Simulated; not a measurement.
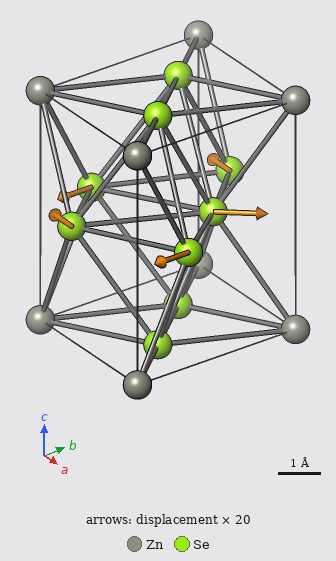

A relaxation of solid ZnSe5 (a generated structure, set up in P-62m) (coarse preliminary run). The starting structure is drawn; orange arrows show the displacements (the part carried along by the change of the cell is left out), magnified 20 times.

The picture is a ball-and-stick view of the cell of the calculation, seen slightly off an axis.

Level of theory: DFT PBE, scalar-relativistic, plane waves, PAW. Settings: plane-wave cutoff 420 eV; k-point mesh 3 × 3 × 4; occupations gaussian; smearing width 0.1 eV; no spin polarisation; cell and atoms relaxed; force threshold 0.04 eV/Å; at most 70 steps.

Which element moves most?

Answer. Selenium: up to 0.068 Å, against 0.000 Å for zinc.

What happened in the run?

Answer. The energy falls by 874 meV per atom in 12 accepted moves (14 points after the start). Largest force component: 0.3 eV/Å at the start, 0.037 eV/Å at the end. Pressure: −10.01 GPa at the start and −0.03 GPa at the end. The line search rejected the trial step at point 12 of the run, counted from 0. The SCF was repeated once at an unchanged geometry on a basis and grid sized afresh for the cell, which shifted the energy by 0.4 meV per atom at most. The largest moves relative to the cell, 0.068 Å, are those of Se atoms. Zn stays in place. The volume changes by −31.4 %, with a = b 6.204 → 6.495 Å (+4.7 %), c 5.736 → 3.589 Å (−37.4 %). Some distances before and after: Se–Zn 3.499 → 2.710 Å, Se–Se 3.555 → 2.866 Å, Se–Se 3.638 → 3.871 Å, Se–Zn 3.582 → 3.750 Å. The space group stays P-62m (No. 189).

Timing: a run of the PBE cell relaxation behind this (6 atoms in its input) took 2.8 min (wall time) on one thread of Arm Neoverse V1, with a peak memory of 0.46 GiB. Launch command: `dft run input.yaml --threads 1 --pin off --max-ram 2560MiB --backend cpu --events-out ev --progress --plain --runs-dir out`. The host was shared with other jobs. The program was a development build.
